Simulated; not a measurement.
# CH$_{3}$ClO$_{2}$SW: what the fields show

The calculation's input:

```
crystal:
  periodic: [false, false, false]
  atoms:
    - {symbol: C, position_ang: [0.320390, -1.261156, 0.963785]}
    - {symbol: O, position_ang: [-0.447189, -0.220316, 0.403501]}
    - {symbol: W, position_ang: [-0.431316, 1.099310, -0.874692]}
    - {symbol: O, position_ang: [-1.648807, 0.775187, -2.010454]}
    - {symbol: S, position_ang: [1.452294, 1.050210, -1.867178]}
    - {symbol: Cl, position_ang: [-0.775744, 3.139535, 0.045890]}
    - {symbol: H, position_ang: [-0.103695, -2.219853, 0.659500]}
    - {symbol: H, position_ang: [1.357522, -1.188658, 0.628648]}
    - {symbol: H, position_ang: [0.276545, -1.174260, 2.050990]}
basis:
  gaussian: {orbitals: def2-TZVPP}
hamiltonian: {xc: pbe0, dispersion: d4}
output: {orbitals: {seedname: orbitals}}
```

Command:

```sh
dft run in.yaml --threads 4 --pin off --events-out ev --progress --plain --max-ram 11315MiB
```

Geometry: PBE0-D4/def2-TZVP; core potentials replace the inner electrons of W.

Method: RKS PBE0-D4/def2-TZVPP.

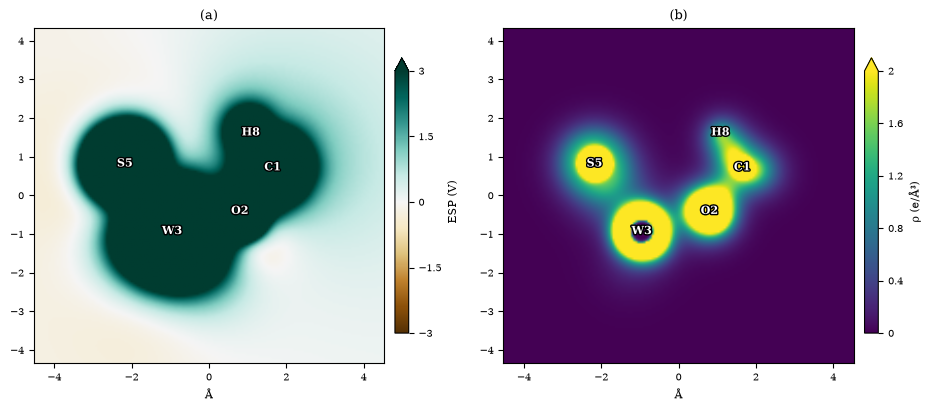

Figure 1. (a) molecular electrostatic potential; (b) electron density on the plane of atoms C1, O2 and W3.

Interpret the plot.

Answer. Atoms in the plane: C, O, W, S and H.
C–O (1.41 Å): ρ is about 2 e/Å³ halfway, with its minimum of 1.7 e/Å³ about 0.5 Å from C.
W–S (2.13 Å): the density is about 1.1 e/Å³ at the midpoint.
C–H (1.09 Å): the density is about 2.1 e/Å³ at the midpoint.
W–O (1.84 Å): the density is about 1.2 e/Å³ at the midpoint.
In this plane, outside the dense part of the molecule, the potential is most negative (−0.3 V) near S5.

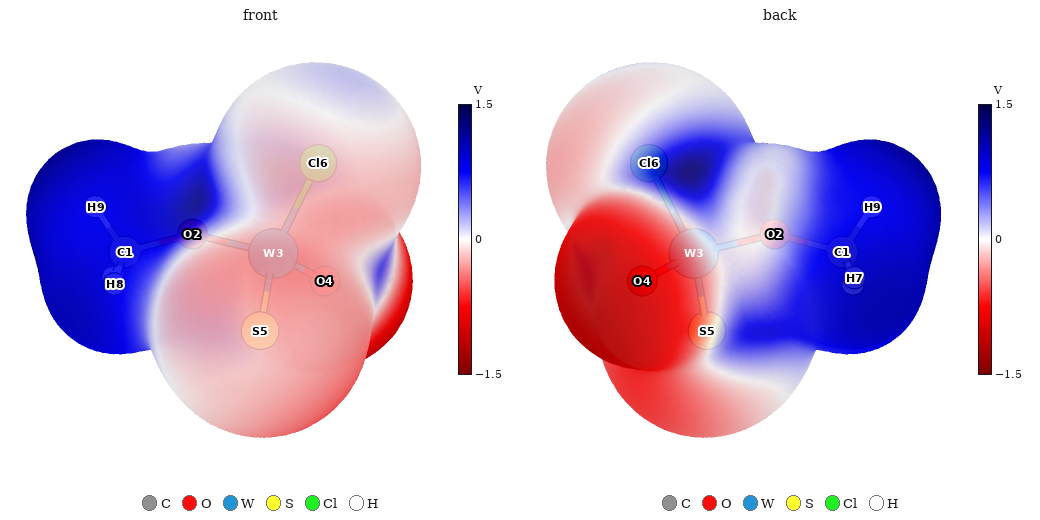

Figure 2. The electrostatic potential painted on the density surface at 0.001 e/bohr³, seen from the front and from behind; red is negative and blue positive.

Which sites attract a positive test charge, and which a negative one?

Answer. A positive charge is drawn to the negative regions and a negative charge to the positive ones. The most negative region (about −1.2 V) lies over O4, the most positive (about +1.2 V) over C1, W3 and H9. O4 is a likely acceptor of a hydrogen bond.

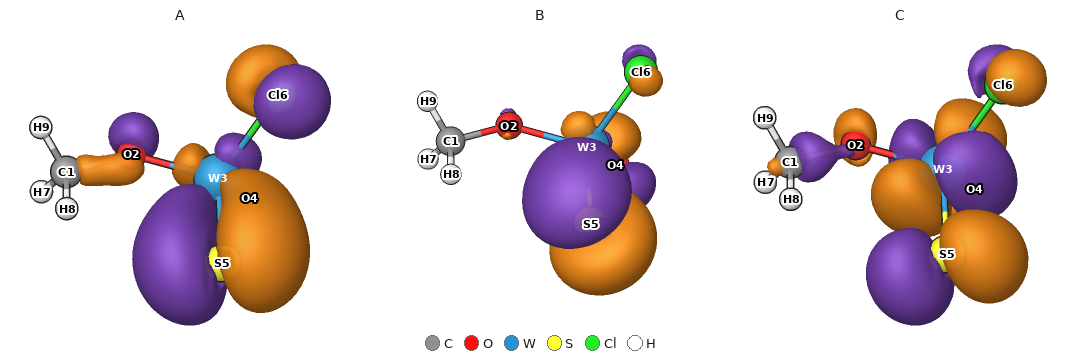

Figure 3. Three frontier orbitals at ±0.1 Å⁻³ᐟ² (orange and purple are the two phases), in no order.

Order the three orbitals by energy and name them.

Answer. A is the HOMO−1 (−8.43 eV). Its weight (Hirshfeld) is mainly on S5 (about 65 %), W3 (about 20 %) and Cl6 (about 10 %). B is the HOMO (−7.80 eV). By Hirshfeld shares it lies mainly on S5 (about 70 %), O4 (about 15 %) and W3 (about 10 %); largely a lone pair of S5. C is the LUMO (−2.56 eV). It lies mainly on W3 (about 50 %), S5 (about 35 %) and Cl6 (about 5 %).

What is the HOMO–LUMO gap?

Answer. 5.24 eV between the orbital energies.

The PBE0-D4/def2-TZVPP single point behind this (9 atoms in its input) needed 5.5 s of wall time on 4 threads of Arm Neoverse V2. The host was shared with other jobs. The program was a development build.
